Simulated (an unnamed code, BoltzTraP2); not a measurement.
The electronic bands computed for KLiBr2 (invented, alpha-NaFeO2 type), space group R-3m.

Level of theory: DFT PBEsol, scalar-relativistic, plane waves, PAW, in the unnamed code. Settings: cutoff 420 eV, 6×6×6 k-mesh, Gaussian occupations, smearing width 0.01 eV, band mesh 18×18×18. Semilocal functionals usually give gaps that are too small, and light masses that are too light along with them. Spin–orbit coupling is left out, which can shift and split bands of the heavier elements. The structure was built on a prototype and is not known to exist; its stability against other structures was not tested.

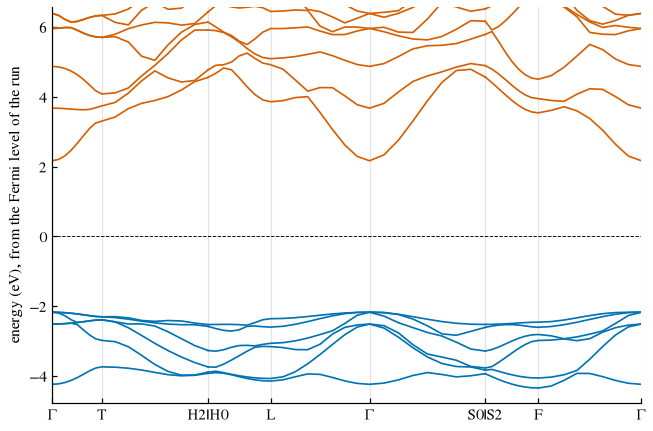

Electronic bands along the path; lines of filled and empty bands in two colours.

Question: Read off the main features.

The 26 valence electrons fill 13 bands exactly, which allows a gap. On this path the gap is direct, 4.34 eV, with the valence top at Γ and the conduction bottom at Γ.

Electronic bands along the path, in eV, zero at the Fermi level of the run; v1 is the highest filled band, c1 the lowest empty one:

| point | v4 | v3 | v2 | v1 | c1 | c2 | c3 | c4 |
| --- | --- | --- | --- | --- | --- | --- | --- | --- |
| Γ | -2.51 | -2.17 | -2.17 | -2.17 | 2.17 | 3.68 | 4.87 | 5.96 |
| T | -2.39 | -2.39 | -2.31 | -2.31 | 3.31 | 3.74 | 4.08 | 5.71 |
| H2 | -3.74 | -3.27 | -2.58 | -2.53 | 4.56 | 4.77 | 5.92 | 6.14 |
| jump to H0 | -3.74 | -3.27 | -2.58 | -2.53 | 4.56 | 4.77 | 5.92 | 6.14 |
| L | -3.16 | -3.06 | -2.60 | -2.36 | 3.86 | 4.92 | 5.09 | 5.96 |
| Γ | -2.51 | -2.17 | -2.17 | -2.17 | 2.17 | 3.68 | 4.87 | 5.96 |
| S0 | -3.77 | -3.29 | -2.61 | -2.52 | 4.57 | 4.90 | 5.79 | 6.17 |
| jump to S2 | -3.77 | -3.29 | -2.61 | -2.52 | 4.57 | 4.90 | 5.79 | 6.17 |
| F | -2.98 | -2.81 | -2.61 | -2.46 | 3.54 | 3.95 | 4.51 | 6.82 |
| Γ | -2.51 | -2.17 | -2.17 | -2.17 | 2.17 | 3.68 | 4.87 | 5.96 |

Wall times in the study that this comes from, which may hold more runs than are used here (KLiBr2, 4 atoms), all on 2 threads of AMD EPYC 9R45 (Zen 5), shared host:

| program | run | level | k-mesh | cutoff | dense mesh | runs | wall time |
| --- | --- | --- | --- | --- | --- | --- | --- |
| unnamed code | SCF | PBEsol | 6×6×6 | 420 eV | – | 2 | 0.66 to 1.3 s each |
| unnamed code | cell relaxation | PBEsol | 6×6×6 | 420 eV | – | 3 | 2.9 to 3.3 s each |
| unnamed code | SCF, dense-mesh levels and bands, from a saved state | PBEsol | 6×6×6 | 420 eV | 18×18×18 | 1 | 5.9 s |
| unnamed code | SCF and states at listed k-points, from a saved state | PBEsol | 6×6×6 | 420 eV | – | 1 | 1.6 s |
| BoltzTraP2 | BoltzTraP2 interpolation and integration | PBEsol | – | – | 18×18×18 | 1 | 3.1 s |
| unnamed code | relaxation of atoms and states at listed k-points | PBEsol | 6×6×6 | 420 eV | – | 6 | 1.5 to 3.4 s each |
| unnamed code | SCF | PBEsol, spin-orbit | 6×6×6 | 420 eV | – | 1 | 6.4 s |
| unnamed code | DFPT phonons | PBEsol | 6×6×6 | 420 eV | – | 1 | 41 s |
| unnamed code | SCF | r2SCAN | 6×6×6 | 500 eV | – | 1 | 1.8 s |
| unnamed code | SCF, dense-mesh levels and bands, from a saved state | r2SCAN | 6×6×6 | 500 eV | 18×18×18 | 1 | 13 s |
| unnamed code | SCF and states at listed k-points, from a saved state | r2SCAN | 6×6×6 | 500 eV | – | 1 | 3.7 s |
| BoltzTraP2 | BoltzTraP2 interpolation and integration | r2SCAN | – | – | 18×18×18 | 1 | 2.8 s |

[Hosts, paths, dates, database ids (printed as entryN), source tags and the programs' standing remarks are cut or masked in the printed files.]
